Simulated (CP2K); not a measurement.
# GFN1-xTB run of C2H4Si (ethynylsilane)

Aim: the vertical ionisation energy of C2H4Si (ethynylsilane) at GFN1-xTB, from 2 runs. 

Program for the calculation: CP2K 2026.2.

8 further runs of the same task are left out: 6 that didn't finish, 2 set aside as unsound or not needed.

### 1 The system as given

The species is C2H4Si (7 atoms), meant as a singlet with charge 0. SMILES: `C#C[SiH3]`. Geometry: relaxed at PBE0-D4/def2-TZVP.

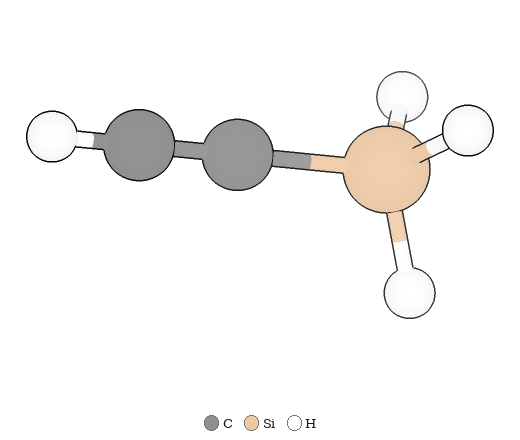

Viewed from a chosen angle; carbon grey, silicon light orange, hydrogen white.

### 2 A single-point energy at GFN1-xTB

The input, calc.inp:

```
&GLOBAL
  PROJECT_NAME calc
  RUN_TYPE ENERGY
  PRINT_LEVEL MEDIUM
&END
&FORCE_EVAL
  METHOD QUICKSTEP
  &DFT
    &QS
      METHOD XTB
      EPS_DEFAULT 1.0E-10
      &XTB
        GFN_TYPE 1
        CHECK_ATOMIC_CHARGES F
      &END
    &END
    &POISSON
      PERIODIC NONE
      POISSON_SOLVER ANALYTIC
    &END
    &SCF
      SCF_GUESS ATOMIC
      EPS_SCF 1.0E-07
      MAX_SCF 80
      ADDED_MOS 2
      &DIAGONALIZATION
        ALGORITHM STANDARD
      &END
      &MIXING
        METHOD DIRECT_P_MIXING
        ALPHA 0.4
      &END
      &SMEAR ON
        METHOD FERMI_DIRAC
        ELECTRONIC_TEMPERATURE [K] 300
      &END
    &END
    &PRINT
      &MOMENTS
        PERIODIC F
        REFERENCE COM
        MAX_MOMENT 1
      &END
      &MO ON
        ENERGIES T
        OCCUPATION_NUMBERS T
        NDIGITS 6
        &EACH
          QS_SCF 0
        &END
        ADD_LAST NUMERIC
      &END
      &HIRSHFELD OFF
      &END
    &END
  &END
  &SUBSYS
    &CELL
      ABC 10.7 12.7 10.4
      PERIODIC NONE
    &END
    &COORD
      SCALED T
      C    0.40335047   0.39459055   0.53819712
      C    0.43720093   0.48474016   0.52763942
      Si   0.48844393   0.62102362   0.51165865
      H    0.37341589   0.31489764   0.54753365
      H    0.44878972   0.66228346   0.38462019
      H    0.43129439   0.68510236   0.61537981
      H    0.62658411   0.62563780   0.52206250
    &END
  &END
&END
```

Started as:

```
OMP_NUM_THREADS=1 cp2k.psmp calc.inp > calc.out
```

What it wrote:

```text
CP2K| version string:                                       CP2K version 2026.2
[...]
 GLOBAL| Method name                                                        CP2K
[...]
 GLOBAL| Run type                                                         ENERGY
[...]
                             - Atoms:                                          7
[...]
                             - Spherical basis functions:                     25
[...]
 Number of electrons:                                                         16
[...]
     1 P_Mix/Diag. 0.40E+00    0.0     0.23864654        -8.1638512037 -8.16E+00
[...]
    14 DIIS/Diag.  0.41E-07    0.0     0.00000006        -8.1727947036 -1.67E-13
  *** SCF run converged in    14 steps ***
[...]
  Fermi energy:                                                -0.29318662940822
[...]
 TB_DIPOLE| Moment [Debye]         -0.21921945      -0.69292805       0.06666525
 TB_DIPOLE| Derivative [a.u.]       0.00000000       0.00000000       0.00000000
[...]
 ENERGY| Total FORCE_EVAL ( QS ) energy [hartree]             -8.172794703610577
[...]
```

Run time: 0.36 s. Hardware: 1 thread of Arm Neoverse V1, shared host.

### 3 The doublet cation at the same level

The input, job.inp:

```
&FORCE_EVAL
    METHOD QUICKSTEP
    &DFT
        CHARGE 1
        MULTIPLICITY 2
        UNRESTRICTED_KOHN_SHAM T
        &QS
            METHOD XTB
            EPS_DEFAULT 1.0E-10
            &XTB
                GFN_TYPE 1
                CHECK_ATOMIC_CHARGES F
            &END
        &END
        &POISSON
            PERIODIC NONE
            POISSON_SOLVER ANALYTIC
        &END
        &SCF
            SCF_GUESS ATOMIC
            EPS_SCF 1.0E-07
            MAX_SCF 40
            &OT
                MINIMIZER CG
                PRECONDITIONER FULL_SINGLE_INVERSE
            &END
            &OUTER_SCF
                EPS_SCF 1.0E-07
                MAX_SCF 10
            &END
        &END
        ! extra output
        &PRINT
            &MOMENTS
                PERIODIC F
                REFERENCE COM
                MAX_MOMENT 1
            &END
            &MO_CUBES
                NLUMO 3
                NHOMO -1
                WRITE_CUBE F
            &END
            &HIRSHFELD OFF
            &END
        &END
    &END
    ! structure
    &SUBSYS
        &CELL
            ABC 10.7 12.7 10.4
            PERIODIC NONE
        &END
        &COORD
            SCALED T
            C    0.40335047   0.39459055   0.53819712
            C    0.43720093   0.48474016   0.52763942
            Si   0.48844393   0.62102362   0.51165865
            H    0.37341589   0.31489764   0.54753365
            H    0.44878972   0.66228346   0.38462019
            H    0.43129439   0.68510236   0.61537981
            H    0.62658411   0.62563780   0.52206250
        &END
    &END
&END
&GLOBAL
    PROJECT job
    RUN_TYPE ENERGY
    PRINT_LEVEL MEDIUM
&END
```

Started as:

```
OMP_NUM_THREADS=1 cp2k.psmp -i job.inp -o job.out
```

What it wrote:

```text
CP2K| version string:                                       CP2K version 2026.2
[...]
 GLOBAL| Method name                                                        CP2K
[...]
 GLOBAL| Run type                                                         ENERGY
[...]
                             - Atoms:                                          7
[...]
                             - Spherical basis functions:                     25
[...]
 Number of electrons:                                                          8
[...]
     1 OT CG       0.80E-01    0.0     0.02510107        -7.5723761235 -7.57E+00
[...]
    33 OT CG       0.26E+00    0.0     0.00000005        -7.6004781530 -6.31E-13
  *** SCF run converged in    33 steps ***
[...]
 TB_DIPOLE| Moment [Debye]          0.05372926       0.98503195      -0.65153616
 TB_DIPOLE| Derivative [a.u.]       0.00000000       0.00000000       0.00000000
[...]
 ENERGY| Total FORCE_EVAL ( QS ) energy [hartree]             -7.600478152997449
[...]
```

It took 1.1 s on 1 thread of Arm Neoverse V1, shared host.

### 4 What came out

At GFN1-xTB:

| quantity | value |
| --- | --- |
| singlet C2H4Si: total energy | -8.17279 Eh |
| singlet C2H4Si: dipole moment (from atomic charges alone) | 0.73 D |
| singlet C2H4Si: HOMO energy | -12.59 eV |
| singlet C2H4Si: LUMO energy | -7.06 eV |
| singlet C2H4Si: HOMO–LUMO gap | 5.52 eV |
| singlet C2H4Si: dispersion energy | -4.52 kJ/mol |
| doublet cation: total energy | -7.60048 Eh |
| doublet cation: HOMO energy (highest over α and β) | -18.37 eV |
| doublet cation: dispersion energy | -4.52 kJ/mol |
| vertical ionisation energy (to the doublet cation) | 15.574 eV |

What this shows: Removing an electron at fixed nuclei costs 15.57 eV (1503 kJ/mol). xTB total energies overstate such differences by several eV unless an empirical shift is taken off; none is applied here. The dipole (singlet C2H4Si) comes from point charges on the atoms alone, without atomic dipoles, so it is partial.
